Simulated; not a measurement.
# ZrSe₂: electron bands, by shell

A single layer of ZrSe₂ with a hexagonal cell, 3.4 Å from its lowest to its highest nuclei, with a = 3.644 Å in the plane. Calculated with the PBEsol functional (a plane-wave cutoff of 420 eV and 6 × 6 × 1 k-points). The size of the dots shows how much of each state lies on each shell, as shares of the weight projected on atoms.

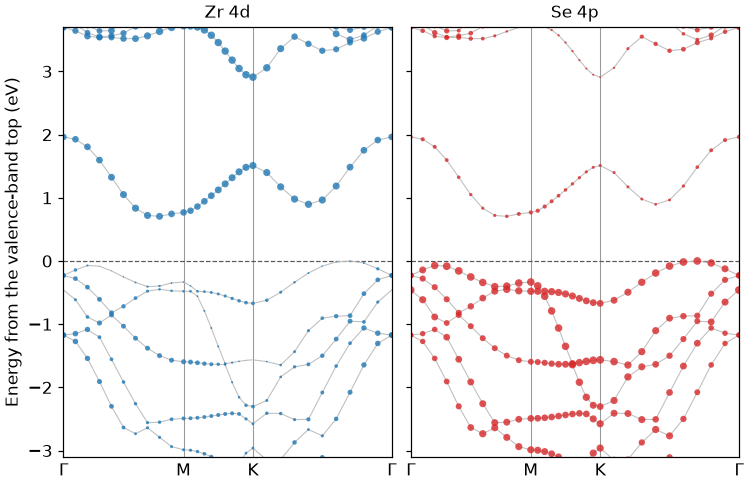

At the valence-band top, between Γ and K (about 30 % of the way from Γ), 98 % of the weight lies on Se 4p and 2 % on Zr 4d. At the conduction-band bottom, between M and Γ (about 20 % of the way from M), 80 % of the weight lies on Zr 4d and 20 % on Se 4p. On the lines shown, the highest filled state is between Γ and K (about 30 % of the way from Γ), the lowest empty one between M and Γ (about 20 % of the way from M). The gap between them is 0.71 eV and indirect; the smallest vertical gap is 1.05 eV, between Γ and K (about 50 % of the way from Γ). Gaps from PBEsol tend to fall short of measured ones, often by a third or more. Spin–orbit coupling isn't included.

Measured cost: 18 s on 4 threads of Arm Neoverse V1, shared host (SCF and bands, PBEsol, ZrSe2, 3 atoms, k-mesh 6×6×1, cutoff 420 eV).
